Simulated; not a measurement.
Y2SbN3

```
Y Sb N
1.0
     3.32520    0.00000    0.00000
     0.00000    3.32520    0.00000
     0.00000    0.00000    8.34572
Y Sb N
2 1 3
Direct
  0.00000 0.50000 0.64914
  0.50000 0.00000 0.35086
  0.00000 0.00000 0.00000
  0.50000 0.50000 0.00000
  0.00000 0.50000 0.37374
  0.50000 0.00000 0.62626
```

Space group P-4m2; a cell that goes back to a database of computed crystals (as listed there, or changed since), not necessarily the ambient phase; started from the Hf2CuSb3-115 prototype, which need not be the ambient phase.

Computed with DFT, PBEsol, plane waves, PAW.

Q: Predict the valence pseudo-density and electron localisation function between the atoms.

A: Y–N (2.30 Å): the density is about 0.46 e/Å³ at the midpoint; the ELF peaks at about 0.80 in the valence shell of N, 0.6 Å from its nucleus, and drops to about 0.20 between the two atoms (an ionic contact with no shared pair).
Y–Sb (3.37 Å): ρ at the midpoint is about 0.12 e/Å³; the ELF peaks at about 0.60 in the valence shell of Sb, 1.3 Å from its nucleus, and drops to about 0.05 between the two atoms: no localised pair shows between them.

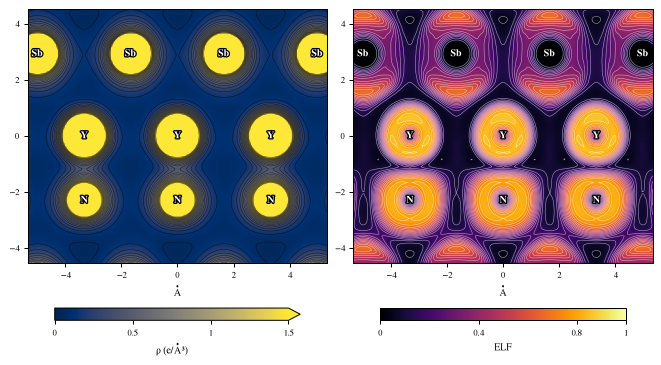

Computed valence pseudo-density and electron localisation function on the (100) plane of the conventional cell, in this order. 

Core electrons are frozen (PAW), and the valence fields are smoothed inside the atomic spheres.

A run of the PBEsol relaxation behind this (6 atoms in its input) needed 36 s (wall time) on 2 threads of AMD EPYC 7R13 (Zen 3), with a peak memory of 0.56 GiB. Launch command: `dft run input.yaml --threads 2 --pin off --max-ram 29491MiB --backend cpu --events-out ev --progress --plain --runs-dir out`. The host was shared, so the time is rough. The program was a development build.
